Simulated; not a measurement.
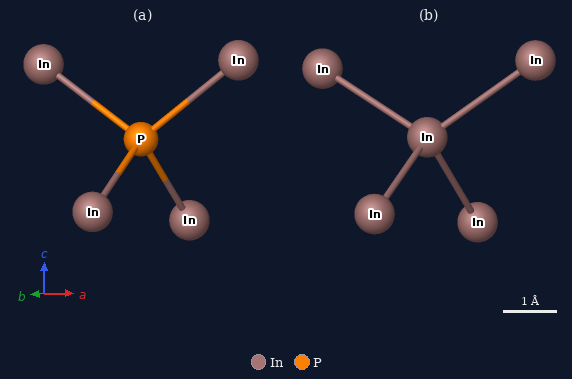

Left: perfect InP. Right: the same region with one point defect, after relaxing the atoms in a supercell of 64 sites. Style: ball-and-stick. Shown: the atoms within 3.3 Å of one point, from a free direction.

These are results of an electronic-structure code, DFT, PBEsol, PAW, plane waves, not measurements. Settings: plane-wave cutoff 420 eV; k-point mesh 1 × 1 × 1; mesh shifted by (0.25, 0.25, 0.25); no spin polarisation. Fermi-Dirac smearing of 0.01 eV. The axes drawn are those of the host's conventional cell.

What kind of defect was made?

A phosphorus atom is replaced by indium.

The charge state of the cell is 0.

What does the relaxation do around it?

In the host the P atom has 4 In at 2.55 Å; the In atom ends with 4 In at 2.65 to 2.88 Å. Of the host's atoms, an indium atom moves furthest from its site, by 0.31 Å. The In atom itself moves 0.09 Å from where it was put.

The PBEsol relaxation behind this (64 atoms in its input) took 8.1 s on one NVIDIA GB200 GPU, with 8 threads of Arm Neoverse V2. The machine was shared with other jobs. The program was a development build.
